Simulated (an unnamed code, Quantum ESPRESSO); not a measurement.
# C(111), H on both faces: the gap along the path at a withheld member of a series

Method. Quantum ESPRESSO 7.5, PBE, GBRV ultrasoft. All atoms relax in a periodic cell with 16 Å of vacuum in the starting cell; runs with a sawtooth field of 0 and 0.1 V/Å and a dipole correction follow on the relaxed atoms, and bands along a path. Fermi-Dirac smearing of 0.002 Ry. The slabs take the lattice constants of the bulk relaxed by the same program. The series steps the number of bilayers.

| number of bilayers | gap along the path (eV) |
| --- | --- |
| 2 bilayers | 3.023 |
| 3 bilayers | 2.878 |
| 4 bilayers | 2.801 |
| 5 bilayers | 2.753 |
| 6 bilayers | 2.716 |
| 7 bilayers | 2.683 |
| 8 bilayers | 2.650 |

To predict: What is the gap along the path at 10 bilayers?

**Fit.** The rows at 7 bilayers and 8 bilayers give a slope of (2.650 − (2.683))/(8 − (7)) = −0.033, so a straight line gives 2.584 eV. A parabola through these and the row at 6 bilayers gives 2.584 eV.

**Check.** 2.604 eV. The line misses by −0.020 and the parabola by −0.020 eV.

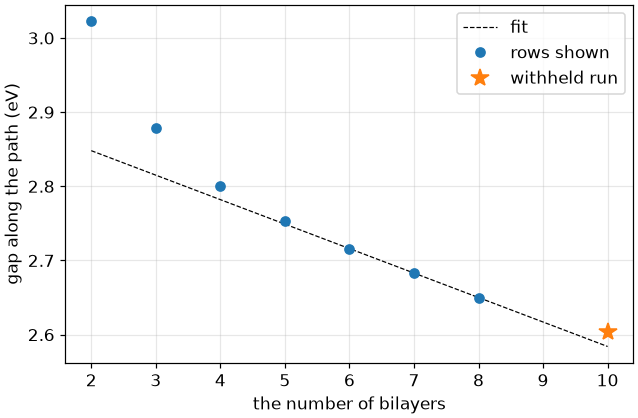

The rows shown, the fit and the withheld run.

**Limits.** Semilocal gaps are too small; no spin-orbit coupling; every broken bond is capped, which crowds large atoms; the ions are held in the field.

Wall times in the study that this comes from, which may hold more runs than are used here (PBE, 6 to 22 atoms), all on 4 MPI ranks of Arm Neoverse V1, shared host:

| program | run | k-mesh | cutoff | runs | wall time |
| --- | --- | --- | --- | --- | --- |
| Quantum ESPRESSO's pw.x | relaxation of atoms | 12×12×1 | 40 Ry | 8 | 26 s to 5 min each |
| Quantum ESPRESSO's pw.x | SCF | 12×12×1 | 40 Ry | 16 | 11 s to 2.6 min each |
| Quantum ESPRESSO's pp.x | post-processing | – | – | 16 | 0.69 to 0.77 s each |
| Quantum ESPRESSO's pw.x | bands at fixed density | – | 40 Ry | 8 | 3.8 to 38 s each |

Each time is that of one step. Some steps read the files of earlier runs, which need not all be listed here.
